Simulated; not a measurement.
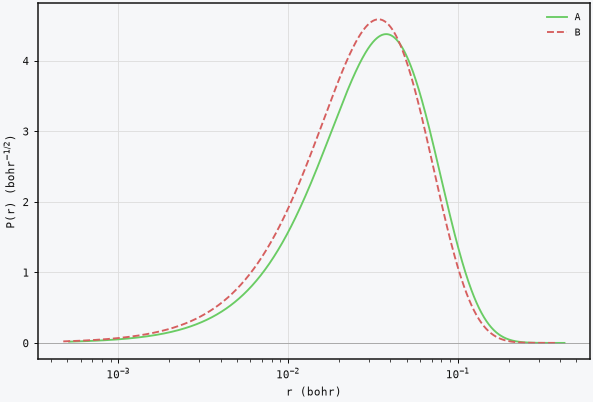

Two nuclei with the same 16 electrons, [Ne] 3s2 3p4 (high spin), were computed: Cf⁸²⁺; Sg⁹⁰⁺. Computed with the in-house radial solver: scalar-relativistic Kohn-Sham, PBE, spin-polarised, spherical densities, finite nucleus.

The plot shows P(r) = r R(r) of the 2p up orbital in both runs (large components where relativistic).

Assign A and B.

A is Cf⁸²⁺ (⟨r⟩ = 0.0488 bohr, eigenvalue −28.69 keV); B is Sg⁹⁰⁺ (⟨r⟩ = 0.0442 bohr, eigenvalue −34.49 keV). The larger nuclear charge pulls the orbital in.

Two timed runs behind this needed 0.12 s of wall time each, on one thread (processor not recorded).
